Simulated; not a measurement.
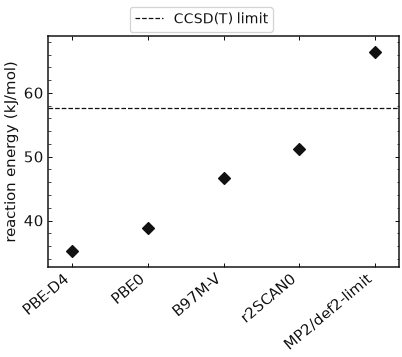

Electronic reaction energy of Si₃NH₈F (F[SiH2]N([SiH3])[SiH3]) + CH₇NSi (CN[SiH3]) → CH₉NSi₂ (CN[SiH2][SiH3]) + Si₂NH₆F (F[SiH2]N[SiH3]) (SMILES in brackets) at several levels (functionals in def2-TZVPP unless a basis is named), isolated molecules at PBE0-D4 triple-zeta geometries, minima by their frequencies, no zero-point or thermal terms. The line is frozen-core CCSD(T) at the basis limit (MP2 extrapolated from triple and quadruple zeta, plus CCSD(T) less MP2 in a smaller set). No dispersion term is added to PBE0 and r2SCAN0.

What do zero-point energy and temperature add?

Answer. Zero-point change 3.1 kJ/mol; at 298.15 K and 1 bar the CCSD(T) limit plus thermal terms gives an enthalpy of reaction of 61.5 and a free energy of 58.8 kJ/mol (harmonic PBE0-D4 modes, ideal gas).

Give the values.

Answer.
```csv
level,kJ/mol,less CCSD(T) limit
PBE-D4,35.2,−22.4
PBE0,38.9,−18.7
B97M-V,46.6,−11.0
r2SCAN0,51.2,−6.4
MP2/def2-limit,66.3,8.8
CCSD(T) limit,57.6,0.0
```

Known limits of this run: one conformer of each flexible molecule.
